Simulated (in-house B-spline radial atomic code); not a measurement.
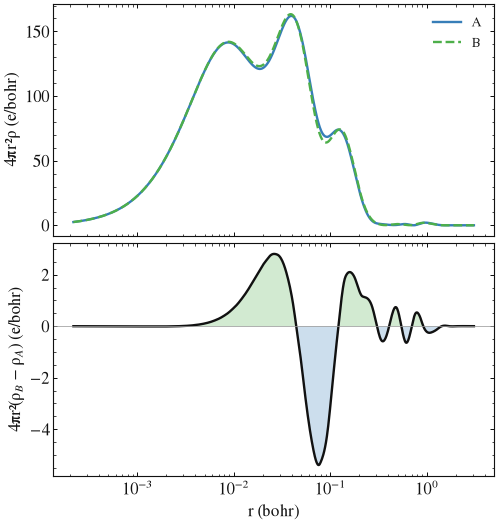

The uranium ion U⁷³⁺ was computed in two configurations: [Ar] 7g1 (open shells shared over both j by 2j + 1); [Ne] 3s2 3p5 3d1 7s1 (open shells shared over both j by 2j + 1). Method: Dirac-Hartree-Fock, average of configuration, Fermi nucleus, basis-set limit; computed with an in-house B-spline radial code.

The plot shows both radial densities and the radial density of run B less that of run A; on the logarithmic r axis, areas aren't charges.

### Which run is A and which is B? Where does the charge move?

A is [Ne] 3s2 3p5 3d1 7s1 (open shells shared over both j by 2j + 1); B is [Ar] 7g1 (open shells shared over both j by 2j + 1). B holds 0.43 electrons more than A where the difference is positive (most at r = 0.026 bohr) and 0.43 electrons fewer where it is negative (most at r = 0.076 bohr), with no net change. The energy of B less that of A is −645.8 eV.

Cost: of two timed runs behind this, the shorter took 0.35 s of wall time and the longer 0.38 s, on one thread (processor not recorded).
